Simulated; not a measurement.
HNSi

Input

```
basis:
  gaussian:
    orbitals: def2-TZVPD
crystal:
  periodic: [false, false, false]
  atoms:
    - {symbol: "N", position_ang: [0.000000, 0.000000, -1.560259]}
    - {symbol: Si, position_ang: [0.000000, 0.000000, 0.026177]}
    - {symbol: H, position_ang: [0.000000, 0.000000, 1.534082]}
hamiltonian:
  xc: {name: PBE0}
output:
  forces: true
  orbitals: {seedname: orbitals}
```

Run with:

```sh
dft run input.yaml --threads 1 --pin off --max-ram 2610MiB --events-out events.jsonl --progress --plain --runs-dir runs
```

Geometry: PBE-D3(BJ)/def2-SVP.

Theory: isolated molecule in a Gaussian basis; Kohn-Sham density functional theory, functional PBE0.

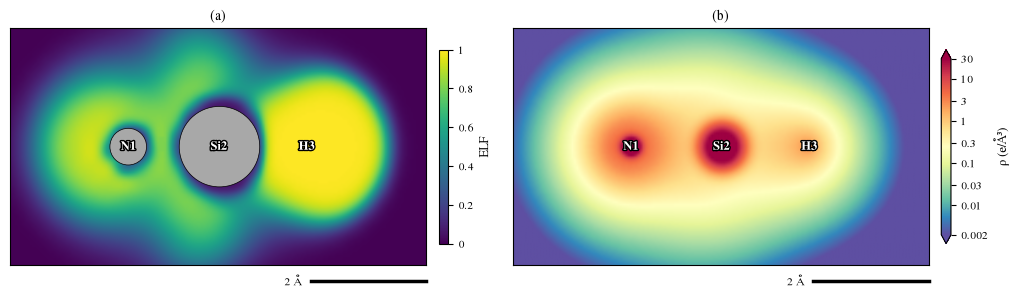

Figure 1. (a) ELF; (b) electron density on a plane that holds the molecular axis. Grey discs cover the atomic cores in the ELF map.

What does the map show?

Answer. The plane passes through N, Si and H nuclei. Si–N (1.59 Å): the density is about 1.3 e/Å³ at the midpoint; the ELF peaks at about 0.80 between the atoms; a polar covalent bond. Si–H (1.51 Å): ρ at the midpoint is about 0.78 e/Å³; the ELF climbs to about 1 towards the hydrogen, as it does in any bond to H. The ELF also peaks beside N1, away from the bonds: lone-pair regions.

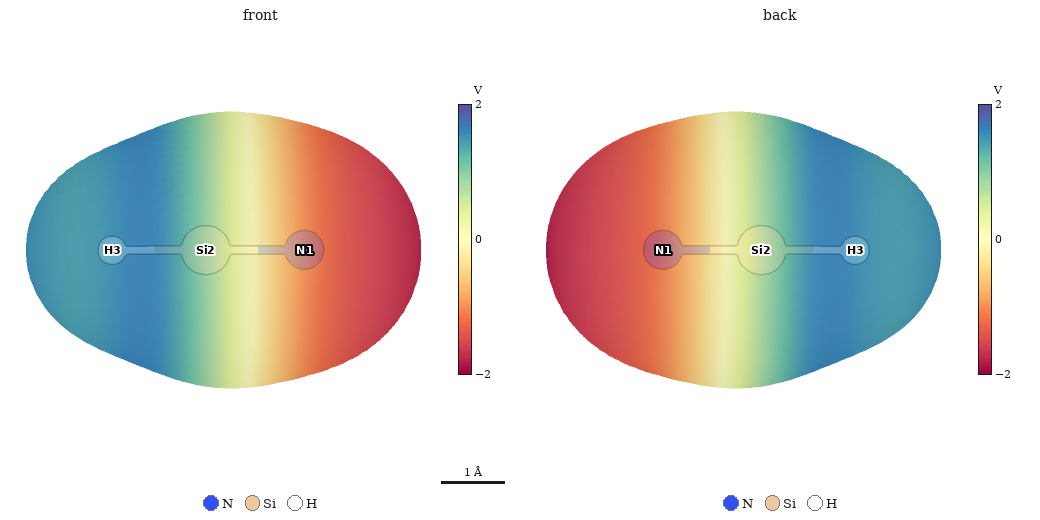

Figure 2. The electrostatic potential painted on the density surface at 0.001 e/bohr³, seen from the front and from behind; the colour scale runs from red (negative) to blue (positive).

Which sites attract a positive test charge, and which a negative one?

Answer. A positive charge is drawn to the negative regions and a negative charge to the positive ones. The most negative region (about −1.8 V) lies over N1, the most positive (about +1.6 V) over Si2. N1 is a likely acceptor of a hydrogen bond.

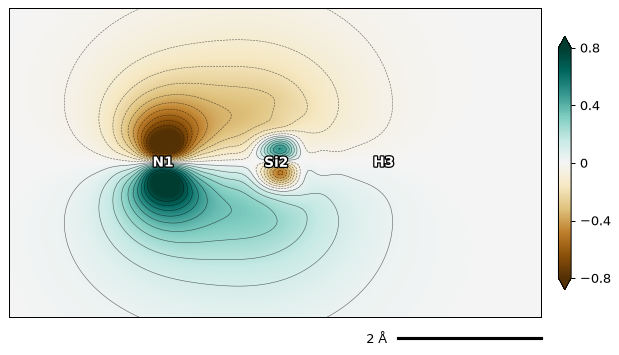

Figure 3. The HOMO on a plane that holds the molecular axis (values in Å⁻³ᐟ²; the overall sign is arbitrary).

Where does this orbital lie, and at what energy?

Answer. It lies mainly on N1 (about 60 %) and Si2 (about 40 %); π-bonding across N1–Si2. It is one of a degenerate set, so its orientation is arbitrary. Its energy is −7.73 eV.

Timing: the run behind this (3 atoms in its input) took 0.75 s on one thread of Intel Xeon 6975P-C (Granite Rapids). The host was shared, so the time is rough. The program was a development build.
